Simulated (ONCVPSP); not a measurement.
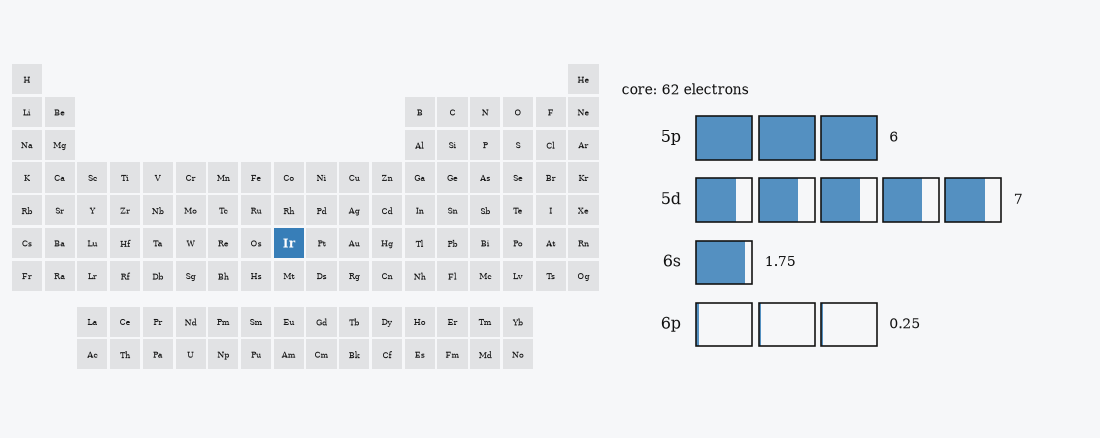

Left, the place of iridium in the periodic table; right, the valence shells of the reference configuration: a box for each of the 2l + 1 orbitals, shaded by the share of the shell that is filled, with the electron count at the right.

## Pseudopotential generation for Ir

- system: iridium (Ir, Z = 77), core [Kr] 4d10 4f14 5s2, reference valence 5p6 5d7 6s1.75 6p0.25, valence charge 15.
- method: ONCV potential, LDA (Perdew-Wang 92), scalar-relativistic, made with ONCVPSP 4.0.1

## Input
```
# ATOM AND REFERENCE CONFIGURATION
# atsym  z   nc   nv     iexc    psfile
  Ir 77.00   11    4  -001012      upf
#
#   n    l    f
    1    0    2.00
    2    0    2.00
    2    1    6.00
    3    0    2.00
    3    1    6.00
    3    2   10.00
    4    0    2.00
    4    1    6.00
    4    2   10.00
    4    3   14.00
    5    0    2.00
    5    1    6.00
    5    2    7.00
    6    0    1.75
    6    1    0.25
#
# PSEUDOPOTENTIAL AND OPTIMIZATION
# lmax
    2
#
#   l,   rc,      ep,       ncon, nbas, qcut
    0    2.05    0.00    4    9    3.50
    1    2.15    0.00    3    6    7.20
    2    2.50    0.00    4    8    6.30
#
# LOCAL POTENTIAL
# lloc, lpopt,  rc(5),   dvloc0
    4    2    1.75    6.00
#
# VANDERBILT-KLEINMAN-BYLANDER PROJECTORs
# l, nproj, debl
    0    2    1.50
    1    2    0.50
    2    2    3.10
#
# MODEL CORE CHARGE
# icmod, fcfact, rcfact
    0    0.00    0.00
#
# LOG DERIVATIVE ANALYSIS
# epsh1, epsh2, depsh
   -4.00    5.00    0.02
#
# OUTPUT GRID
# rlmax, drl
    6.00    0.01
#
# TEST CONFIGURATIONS
# ncnf
    4
# nvcnf
#   n    l    f
    4
    5    1    6.00
    5    2    7.00
    6    0    2.00
    6    1    0.00
#
    4
    5    1    6.00
    5    2    7.00
    6    0    1.00
    6    1    0.00
#
    4
    5    1    6.00
    5    2    7.00
    6    0    0.00
    6    1    0.00
#
    4
    5    1    6.00
    5    2    7.00
    6    0    0.00
    6    1    1.00
#
```

Run as:
```bash
oncvpsp.x < Ir.dat > Ir.out
```

## Output (extracts)
```
ONCVPSP  (Optimized Norm-Conservinng Vanderbilt PSeudopotential)
scalar-relativistic version 4.0.1

#   n    l    f        energy (Ha)
    1    0    2.00    -2.7957752E+03
    2    0    2.00    -4.8913599E+02
    2    1    6.00    -4.2506896E+02
    3    0    2.00    -1.1440421E+02
    3    1    6.00    -9.5675316E+01
    3    2   10.00    -7.5034666E+01
    4    0    2.00    -2.4395469E+01
    4    1    6.00    -1.8251284E+01
    4    2   10.00    -1.0707463E+01
    4    3   14.00    -2.3165742E+00
    5    0    2.00    -3.6307576E+00
    5    1    6.00    -2.0368872E+00
    5    2    7.00    -2.8761732E-01
    6    0    1.75    -2.5503357E-01
    6    1    0.25    -5.9850693E-02

Reference configufation results
  iterations    26
  all-electron total energy (Ha)   -1.78174475D+04

Begin loop to  construct optimized pseudo wave functions
and semi-local pseudopoentials for all angular momenta

   Wellstate for l =  0  n =  7
     eigenvalue =   1.2450
     asymptotic potential =   1.7450
     half-point radius =  3.4485

Calculating optimized projector #   1

 for l=   0

    Fraction of norm inside rc  0.210418
    Optimizing pswf for qcut=   3.51 a_B^-1,  ecut=   6.16 Ha
    Residual kinetic energy error=  2.52D-04 Ha
 ERROR pspot:  first pseudo wave function has node,          program will stop
 ERROR pspot: try changing psp parameters for this l
```

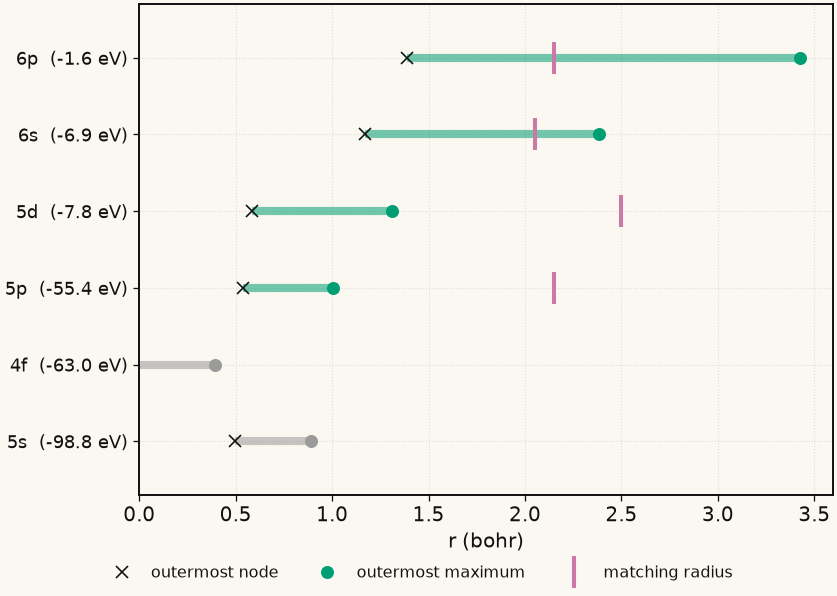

Outer shells of the all-electron reference atom: each bar runs from the outermost node (or the nucleus) to the outermost maximum of u(r); the tick is the radius chosen for the pseudo-wave. Shells without a tick have no pseudo-wave of their own. Levels, nodes and maxima are from ld1.x, scalar-relativistic.

- Radii against the shells: 5p: 2.15 bohr, outside the maximum; 5d: 2.50 bohr, outside the maximum; 6s: 2.05 bohr, between node and maximum; 6p: 2.15 bohr, between node and maximum.

## Outcome

```
quantity                      value
 outcome        ended with an error
hardware  1 CPU thread, shared host
```

## What went wrong

The generator stopped with the message “ERROR pspot: first pseudo wave function has node, program will stop”. In words: the optimised pseudo-wave of the first projector has a node, so the radial equation cannot be inverted for a potential. It was at work on the s channel when it stopped.

Run time: the ONCVPSP run behind this lasted 0.32 s of wall time on one thread (processor not recorded).
